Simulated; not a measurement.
# Geometry relaxation of SiF3 (charge +1)

System: SiF3, charge +1.
Method: HF/STO-3G, UHF.

The geometry was optimised with HF/STO-3G. Figures and captions count atoms from 1; the log counts them from 0 in places.

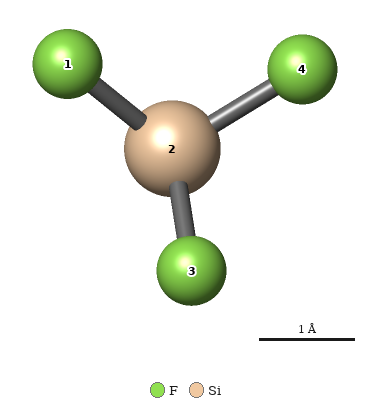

**Figure 1.** The structure as given in the input (ball-and-stick view, seen at a tilt; atoms are numbered from 1 in the order of the input). Bond lengths as drawn: F–Si 1.61 Å.

## Summary

```tsv
quantity	value
outcome	converged
total energy	−579.523551 hartree
basis functions	24
largest force	0.001 eV/Å
SCF solution under orbital rotations	stable
hardware	1 thread of Arm Neoverse V2, 24 GiB of memory available, shared host
wall time	1.6 s
peak memory	0.08 GiB
```

## Input file
```yaml
crystal:
  periodic: [false, false, false]
  atoms:
    - {symbol: F, position_ang: [0.797498, -0.517164, 1.132555]}
    - {symbol: Si, position_ang: [-0.330789, 0.249387, 0.274173]}
    - {symbol: F, position_ang: [-0.972921, -0.900389, -0.654876]}
    - {symbol: F, position_ang: [0.506212, 1.168165, -0.751852]}
basis:
  gaussian:
    orbitals: STO-3G
total_charge: 1
magnetization:
  spin_polarized: true
  initial_magnetization: 0
hamiltonian:
  xc: hf
relax: {}
```

Command:
```bash
dft run in.yaml --threads 1 --pin off --max-ram 3480MiB --events-out events.jsonl --progress --plain --runs-dir runs
```

## Output
```
The last accepted step is kept in runs//last_step.txt (removed where the run ends without a failure and the disk answers)
Functional definition: HF
  name "HF"
  exchange = exact_x
  correlation = 0
344 factors; integrals over basis functions are off by at most 4.0e-6 eV
mean field evaluation 1: about -15760.2199 eV, gradient 2.8e1 eV
mean field evaluation 2: about -15760.2561 eV, gradient 2.8e1 eV
mean field evaluation 4: about -15768.1099 eV, gradient 1.6e0 eV
mean field evaluation 8: about -15768.1460 eV, gradient 2.1e-2 eV
mean field evaluation 16: about -15755.9139 eV, gradient 2.5e1 eV
mean field evaluation 32: about -15768.0646 eV, gradient 7.1e-1 eV
mean field evaluation 64: about -15763.9055 eV, gradient 4.9e0 eV
mean field -15768.14602351 eV, -579.4686783306 hartree, gradient 3.7e-6 eV, S^2 0.000000; 0 other end points of the search recorded, 0 dependent functions left out
the calculation of the forces begins
reference -15768.14602351 eV, -579.4686783306 hartree; 20, 20 occupied and 4, 4 virtual orbitals, 344 factors
relax step   1: F+E_penalty+E_count = -15768.14602351 eV  Δ(F+E_penalty+E_count) = +0.000e0 eV  max|allowed force component| = 3.794e0 eV/Å  Δτ_max = 0.0000 Å  (104 SCF iters, accepted)
these checks for a lower state are left out or cut short: starts, cluster_reference, orbital_swaps, neighbouring_geometries, increment
344 factors; integrals over basis functions are off by at most 3.8e-6 eV
mean field -15768.85192589 eV, -579.4946197648 hartree, gradient 1.4e-5 eV, S^2 0.000000; 0 other end points of the search recorded, 0 dependent functions left out
the calculation of the forces begins
reference -15768.85192589 eV, -579.4946197648 hartree; 20, 20 occupied and 4, 4 virtual orbitals, 344 factors
relax step   2: F+E_penalty+E_count = -15768.85192589 eV  Δ(F+E_penalty+E_count) = -7.059e-1 eV  max|allowed force component| = 2.708e0 eV/Å  Δτ_max = 0.1327 Å  (33 SCF iters, accepted)
these checks for a lower state are left out or cut short: starts, cluster_reference, orbital_swaps, neighbouring_geometries, increment
344 factors; integrals over basis functions are off by at most 4.6e-6 eV
mean field -15769.43671006 eV, -579.5161101865 hartree, gradient 7.9e-5 eV, S^2 0.000000; 0 other end points of the search recorded, 0 dependent functions left out
the calculation of the forces begins
reference -15769.43671006 eV, -579.5161101865 hartree; 20, 20 occupied and 4, 4 virtual orbitals, 344 factors
relax step   3: F+E_penalty+E_count = -15769.43671006 eV  Δ(F+E_penalty+E_count) = -5.848e-1 eV  max|allowed force component| = 1.321e0 eV/Å  Δτ_max = 0.2000 Å  (25 SCF iters, accepted)
these checks for a lower state are left out or cut short: starts, cluster_reference, orbital_swaps, neighbouring_geometries, increment
344 factors; integrals over basis functions are off by at most 4.0e-6 eV
mean field evaluation 96: about -15769.5865 eV, gradient 6.8e-6 eV
mean field -15769.58653666 eV, -579.5216162128 hartree, gradient 6.8e-6 eV, S^2 0.000000; 0 other end points of the search recorded, 0 dependent functions left out
the calculation of the forces begins
reference -15769.58653666 eV, -579.5216162128 hartree; 20, 20 occupied and 4, 4 virtual orbitals, 344 factors
relax step   4: F+E_penalty+E_count = -15769.58653666 eV  Δ(F+E_penalty+E_count) = -1.498e-1 eV  max|allowed force component| = 1.001e0 eV/Å  Δτ_max = 0.1914 Å  (28 SCF iters, accepted)
these checks for a lower state are left out or cut short: starts, cluster_reference, orbital_swaps, neighbouring_geometries, increment
344 factors; integrals over basis functions are off by at most 4.3e-6 eV
mean field -15769.63916288 eV, -579.5235501903 hartree, gradient 6.3e-6 eV, S^2 0.000000; 0 other end points of the search recorded, 0 dependent functions left out
the calculation of the forces begins
reference -15769.63916288 eV, -579.5235501903 hartree; 20, 20 occupied and 4, 4 virtual orbitals, 344 factors
relax step   5: F+E_penalty+E_count = -15769.63916288 eV  Δ(F+E_penalty+E_count) = -5.263e-2 eV  max|allowed force component| = 1.616e-2 eV/Å  Δτ_max = 0.0298 Å  (32 SCF iters, accepted)
these checks for a lower state are left out or cut short: starts, cluster_reference, orbital_swaps, neighbouring_geometries, increment
344 factors; integrals over basis functions are off by at most 4.3e-6 eV
mean field -15769.63918008 eV, -579.5235508225 hartree, gradient 6.3e-6 eV, S^2 0.000000; 0 other end points of the search recorded, 0 dependent functions left out
the calculation of the forces begins
reference -15769.63918008 eV, -579.5235508225 hartree; 20, 20 occupied and 4, 4 virtual orbitals, 344 factors
relax step   6: F+E_penalty+E_count = -15769.63918008 eV  Δ(F+E_penalty+E_count) = -1.720e-5 eV  max|allowed force component| = 7.063e-4 eV/Å  Δτ_max = 0.0008 Å  (26 SCF iters, accepted)
```

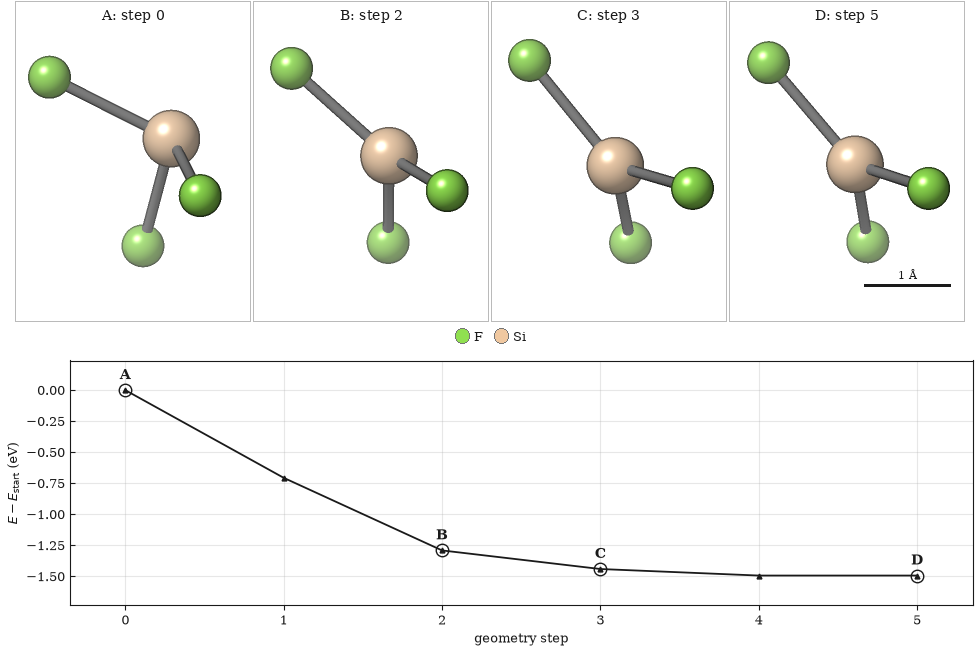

**Figure 2.** Frames of the relaxation (ball-and-stick view, seen at a tilt) above the curves, on which the letters mark them (the first geometry is step 0 here and step 1 in the log).

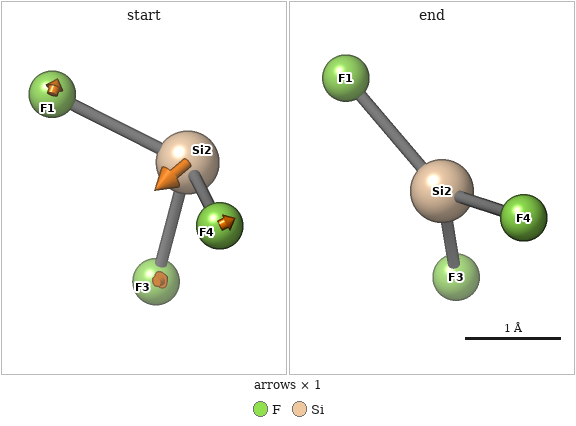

**Figure 3.** Before (left) and after (right) the relaxation, at one scale (ball-and-stick view, seen at a tilt). The orange arrows give the displacements, at true length. The energy falls by 1.493 eV in 5 geometry steps. The largest force component goes from 3.8 to 0.00071 eV/Å. The largest move after the best rigid fit is that of Si2, 0.50 Å. By element the largest moves are Si 0.50 Å, F 0.19 Å. Among the contacts that change: F1–Si2 1.612 → 1.561 Å. Among the angles that change: F1–Si2–F3 104.3° → 120.0°. (Atoms are counted from 1 in the order of the input.)

```
344 factors; integrals over basis functions are off by at most 4.3e-6 eV
mean field -15769.63918008 eV, -579.5235508225 hartree, gradient 6.3e-6 eV, S^2 0.000000; 1 other end points of the search recorded, 0 dependent functions left out
the calculation of the forces begins
reference -15769.63918008 eV, -579.5235508225 hartree; 20, 20 occupied and 4, 4 virtual orbitals, 344 factors
Total energy: -15769.63918008 eV, -579.5235508225 hartree
Atom 0 at     0.729929    -0.460998     1.299975 Å, force    -0.000414     0.000264    -0.000689 eV/Å
Atom 1 at    -0.000007     0.000005     0.000006 Å, force     0.000056    -0.000042    -0.000046 eV/Å
Atom 2 at    -1.150470    -0.868030    -0.598491 Å, force     0.000605     0.000485     0.000340 eV/Å
Atom 3 at     0.420548     1.329022    -0.701490 Å, force    -0.000246    -0.000706     0.000396 eV/Å
Dipole moment:    -0.000014     0.000010     0.000011 e Å
```

## Trajectory as extended XYZ (Å, eV, eV/Å), 6 frames, from step=1 to step=6
```
4
Properties=species:S:1:pos:R:3:forces:R:3 step=1 energy=-15768.14602
F     0.7975   -0.5172    1.1326   -1.5505   1.1340   0.5392
Si   -0.3308    0.2494    0.2742    3.7940  -2.8604  -3.1447
F    -0.9729   -0.9004   -0.6549   -0.8142   1.2933   1.2825
F     0.5062    1.1682   -0.7519   -1.4293   0.4331   1.3229
4
Properties=species:S:1:pos:R:3:forces:R:3 step=2 energy=-15768.85193
F     0.7964   -0.5128    1.2074   -1.4124   1.0025  -0.1600
Si   -0.2424    0.1828    0.2009    2.7076  -2.0413  -2.2442
F    -1.0470   -0.9119   -0.6537   -0.0989   1.2868   1.1661
F     0.4931    1.2419   -0.7547   -1.1963  -0.2479   1.2381
4
Properties=species:S:1:pos:R:3:forces:R:3 step=3 energy=-15769.43671
F     0.7460   -0.4756    1.2335    0.4722  -0.2763   1.3088
Si   -0.1093    0.0824    0.0906    0.5377  -0.4054  -0.4457
F    -1.0820   -0.8713   -0.6120   -1.2061  -0.6396  -0.3856
F     0.4452    1.2645   -0.7121    0.1961   1.3213  -0.4775
4
Properties=species:S:1:pos:R:3:forces:R:3 step=4 energy=-15769.58654
F     0.7369   -0.4647    1.3283   -0.4638   0.2855  -0.9845
Si    0.0182   -0.0137   -0.0151   -0.1821   0.1373   0.1510
F    -1.1772   -0.8790   -0.6042    0.8875   0.5780   0.3798
F     0.4220    1.3574   -0.7090   -0.2415  -1.0009   0.4538
4
Properties=species:S:1:pos:R:3:forces:R:3 step=5 energy=-15769.63916
F     0.7295   -0.4607    1.2997    0.0107  -0.0069   0.0157
Si    0.0005   -0.0004   -0.0004   -0.0039   0.0029   0.0032
F    -1.1503   -0.8676   -0.5982   -0.0135  -0.0122  -0.0088
F     0.4202    1.3287   -0.7011    0.0067   0.0162  -0.0101
4
Properties=species:S:1:pos:R:3:forces:R:3 step=6 energy=-15769.63918
F     0.7299   -0.4610    1.3000   -0.0004   0.0003  -0.0007
Si    0.0000    0.0000    0.0000    0.0001   0.0000   0.0000
F    -1.1505   -0.8680   -0.5985    0.0006   0.0005   0.0003
F     0.4205    1.3290   -0.7015   -0.0002  -0.0007   0.0004
```
